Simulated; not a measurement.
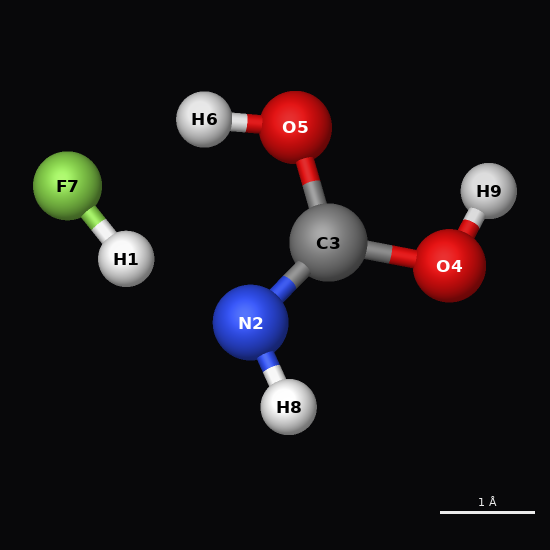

Atoms carry their numbers in the input. The geometry was computed by an optimisation with PBE0-D4/def2-TZVP.

How are the neighbours of atom 2 arranged?

N2 has 2 neighbours (C3 at 1.27, H8 at 1.01 Å); the arrangement is bent.

How are the neighbours of atom 5 arranged?

O5 has 2 neighbours (C3 at 1.32, H6 at 0.99 Å); the arrangement is bent.

How are the neighbours of atom 3 arranged?

C3 has 3 neighbours (N2 at 1.27, O4 at 1.33, O5 at 1.32 Å); the arrangement is trigonal planar.

Describe the coordination of atom 4.

O4 has 2 neighbours (C3 at 1.33, H9 at 0.97 Å); the arrangement is bent.

Timing: the PBE0-D4/def2-TZVP run behind this (9 atoms in its input) took 23 s of wall time on 4 threads of Arm Neoverse V1. The host was shared with other jobs. The program was a development build.
